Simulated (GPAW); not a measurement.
# Deformation density of Cu

Cu, cubic, space group Fm3̄m (No. 225); a = 3.610 Å. Plotted is the PBE density from GPAW (a 700 eV cutoff and 19 × 19 × 19 k-points) minus the superposed densities of free spherical atoms, in a plane that holds the shortest Cu–Cu distance. Red marks more electrons than in the free atoms, blue fewer; grey discs hide the 0.65 Å about each nucleus in or near the plane.

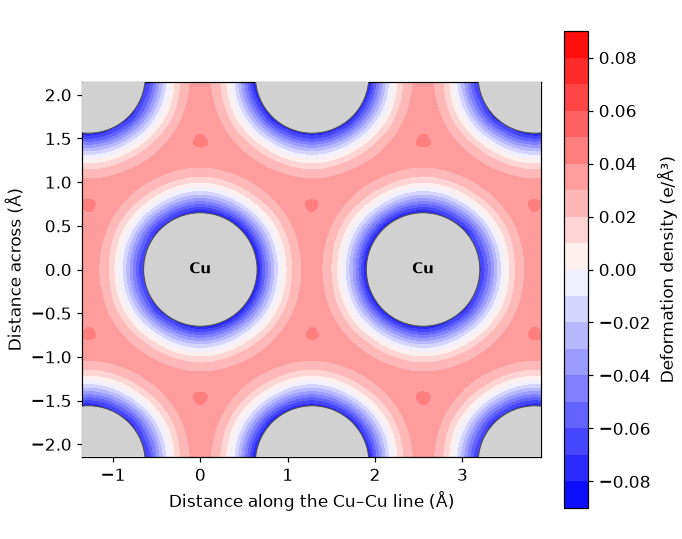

The two atoms are 2.55 Å apart, and the deformation density between them is highest about halfway, at 0.037 e/Å³. There is no strong ridge between the nuclei, as is usual for metals, whose bonding electrons are spread over the whole crystal.

Unless a measurement is named, the values are calculated.

The run (GPAW, SCF and density, PBE, Cu, 1 atom, k-mesh 19×19×19, cutoff 700 eV) took 6.5 s on 4 MPI ranks of Arm Neoverse V2, shared host.
